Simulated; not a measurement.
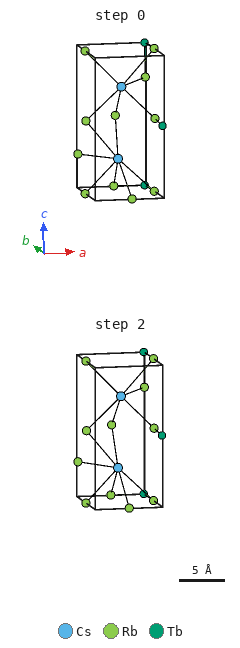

The structure of solid CsRb3Tb (a generated structure, set up in P1) (coarse preliminary run) before (top) and after (bottom) a relaxation, at one scale.

A ball-and-stick model of the cell of the calculation, seen slightly off an axis.

Computed with DFT PBE, scalar-relativistic, plane waves, PAW; 4f electrons in the core of a trivalent norm-conserving potential.

Input file:
```yaml
crystal:
  lattice:
    - [8.0318685841, 0.0448010115, -0.0693591702]
    - [0.0448010115, 7.930696751, 0.010347501]
    - [-0.1387183405, 0.020695002, 16.2681825166]
  atoms:
    - { symbol: Cs, position: [0.4651741791, 0.511234171, 0.238811873] }
    - { symbol: Cs, position: [0.5127539226, 0.506043161, 0.7435841608] }
    - { symbol: Rb, position: [0.5310099997, -0.0044115355, 0.003423927] }
    - { symbol: Rb, position: [0.5461927208, -0.0346655617, 0.500125791] }
    - { symbol: Rb, position: [-0.0043349257, 0.5365744448, -6.45665e-05] }
    - { symbol: Rb, position: [0.0035041634, 0.5263389609, 0.5105940423] }
    - { symbol: Rb, position: [0.0069423466, -0.0230035551, 0.2375201715] }
    - { symbol: Rb, position: [-0.0148943814, -0.0192482995, 0.7591673427] }
    - { symbol: Tb, position: [-0.0218495183, -0.0060156151, 8.75786e-05] }
    - { symbol: Tb, position: [-0.0244985068, 0.0071538292, 0.5067496796] }
basis:
  ecutwfc: 690
kpoints:
  mp_grid: { grid: [4, 4, 2] }
hamiltonian:
  xc: pbe
  pseudopotentials:
    kind: paw
    paw: { Tb: "pseudopotentials/pbe/nc/lanthanide_3plus/Tb.nc.paw" }
scf:
  occupations: { method: gaussian, width: 0.2 }
  lower_state_search: "off"
output:
  forces: true
  stress: true
  eigenvalues: true
relax:
  adjacent_minimum: "off"
  f_tol: 0.025
  max_steps: 60
  cell: { stress_tol: 0.25 }
```

Command:
```bash
dft run input.yaml --threads 1 --pin off --max-ram 2560MiB --backend cpu --events-out ev --progress --plain --runs-dir out
```

**Describe what moved and what it gained.**

The run was cut off at its time limit before the relaxation converged, so the last structure is only a point on the way. Over 2 geometry steps the energy falls by 47.4 meV per atom. Largest force component: 0.81 eV/Å at the start, 0.19 eV/Å at the end. The pressure goes from 0.07 to 0.03 GPa. The atom that moves furthest relative to the cell is Rb4 (0.31 Å roughly along −a). Largest moves by element: Rb 0.31 Å, Tb 0.16 Å, Cs 0.08 Å. The drawn cell changes as follows: a 8.032 → 7.861 Å (−2.1 %), b 7.931 → 7.950 Å (+0.2 %), c 16.269 → 16.178 Å (−0.6 %), γ 89.4° → 89.5°; the volume changes by −2.4 %. Among the contacts that change: Rb4–Tb10 4.595 → 4.070 Å, Rb3–Tb9 4.440 → 4.010 Å, Rb4–Tb10 (another image) 3.468 → 3.828 Å, Rb5–Tb9 3.629 → 3.898 Å. Among the angles between lasting bonds that change: Rb3–Cs1–Rb4 166.4° → 173.0°, Rb4–Cs1–Rb7 67.8° → 62.3°, Cs2–Rb4–Tb10 87.8° → 92.7°. The space group stays P1 (No. 1).

Cost: the PBE cell relaxation behind this (10 atoms in its input) was stopped at its time limit after 9.2 min of wall time on one thread of Intel Xeon 6975P-C (Granite Rapids), with a peak memory of 2.3 GiB. The host was shared with other jobs. The program was a development build.
